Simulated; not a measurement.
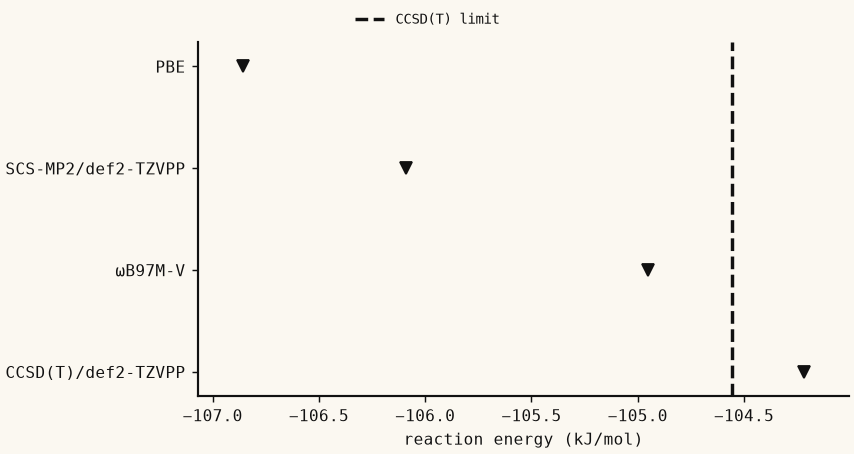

Electronic reaction energy of CH₅GaS ([CH3][GaH][SH]) + H₂S (S) → GaH₃S₂ ([SH][GaH][SH]) + CH₄ (C) (SMILES in brackets) at several levels (functionals in def2-TZVPP unless a basis is named), isolated molecules at PBE0-D4 triple-zeta geometries, minima by their frequencies, no zero-point or thermal terms. The line is frozen-core CCSD(T) at the basis limit (MP2 extrapolated from triple and quadruple zeta, plus CCSD(T) less MP2 in a smaller set). No dispersion term is added to PBE. The distance of SCS-MP2/def2-TZVPP and CCSD(T)/def2-TZVPP to the limit includes basis error.

### Which level comes closest to the line (CCSD(T) limit), and which misses most?

Closest CCSD(T)/def2-TZVPP (−104.2 kJ/mol), against −104.6 kJ/mol; farthest PBE (−106.9 kJ/mol).

### Give the values.

```tsv
level	kJ/mol	less CCSD(T) limit
PBE	−106.9	−2.3
SCS-MP2/def2-TZVPP	−106.1	−1.5
ωB97M-V	−105.0	−0.4
CCSD(T)/def2-TZVPP	−104.2	0.3
CCSD(T) limit	−104.6	0.0
```

Note: no scalar relativity up to krypton; outer-core shells are correlated without core-valence functions, which makes the correlated values less sure.
